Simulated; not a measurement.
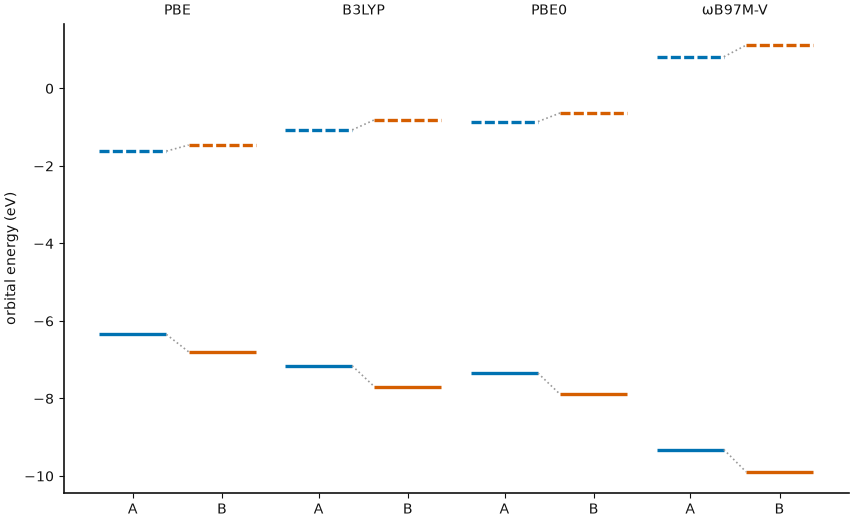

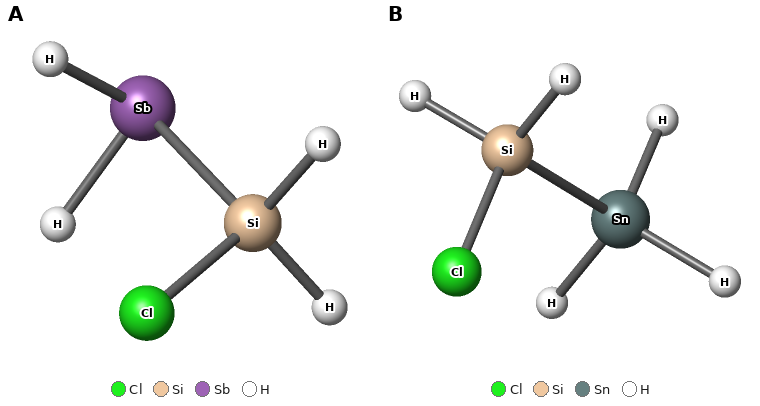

One change: A, SiSbH₄Cl (SMILES Cl[SiH2][SbH2]), becomes B, SnSiH₅Cl (SMILES Cl[SiH2][SnH3]). SbH₂ on Si is replaced by SnH₃. HOMO (solid) and LUMO (dashed) computed in def2-TZVPP at PBE0-D4/def2-TZVP geometries, both minima by their frequencies, gas phase. Empty levels above zero depend strongly on the basis.

**What does the change do to HOMO and LUMO?**

PBE: the HOMO falls by 0.45 eV, the LUMO rises by 0.16 eV, and the separation goes from 4.73 to 5.33 eV. B3LYP: the HOMO falls by 0.54 eV, the LUMO rises by 0.26 eV, and the separation goes from 6.08 to 6.89 eV. PBE0: the HOMO falls by 0.55 eV, the LUMO rises by 0.22 eV, and the separation goes from 6.49 to 7.26 eV. ωB97M-V: the HOMO falls by 0.58 eV, the LUMO rises by 0.30 eV, and the separation goes from 10.13 to 11.01 eV.

**Do the functionals agree on the effect?**

They agree on the direction for both levels; the HOMO shift lies between −0.58 and −0.45 eV and the LUMO shift between 0.16 and 0.30 eV, while the separations themselves differ by up to 5.7 eV between functionals.

Known limits of this run: core potentials past krypton; spin-orbit coupling is left out, and with Sn and Sb it can shift these values.
